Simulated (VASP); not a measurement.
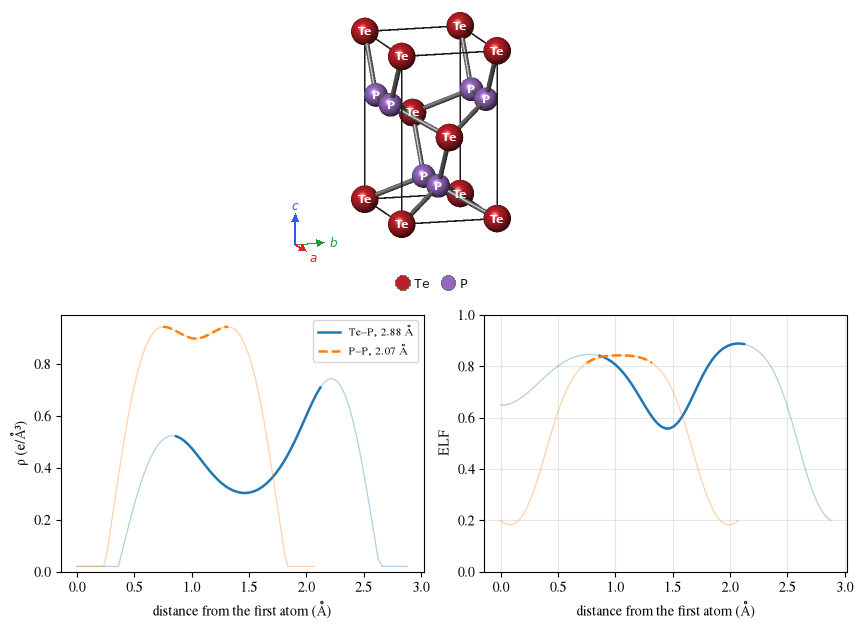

Figure 1: TeP2. Valence electron density and ELF along straight lines between neighbouring atoms. Thin, pale parts lie inside the atomic spheres. The structure is drawn too.

Space group Pm; a generated structure, not necessarily the stable one; changed on purpose from its base cell (strain = -0.01).

Method: Kohn-Sham DFT of a periodic cell, PBE, VASP PAW PBE potentials, recommended (VASP 6.6.1).

In a PAW calculation such maps are meaningful between the atoms, not at the nuclei.

Compare the contacts.

Answer. Te–P (2.88 Å): ρ at the midpoint is about 0.3 e/Å³; the ELF peaks at about 0.90 in the valence shell of P, 0.8 Å from its nucleus, and drops to about 0.55 between the two atoms.
P–P (2.07 Å): ρ at the midpoint is about 0.9 e/Å³; the ELF peaks at about 0.85 between the atoms; a covalent bond.

The PBE single point behind this (3 atoms in its input) took 1.7 min of wall time on one MPI rank of Intel Xeon Platinum 8375C (Ice Lake). Command: `mpirun -np 1 vasp_std > vasp.out`. The host was shared with other jobs.
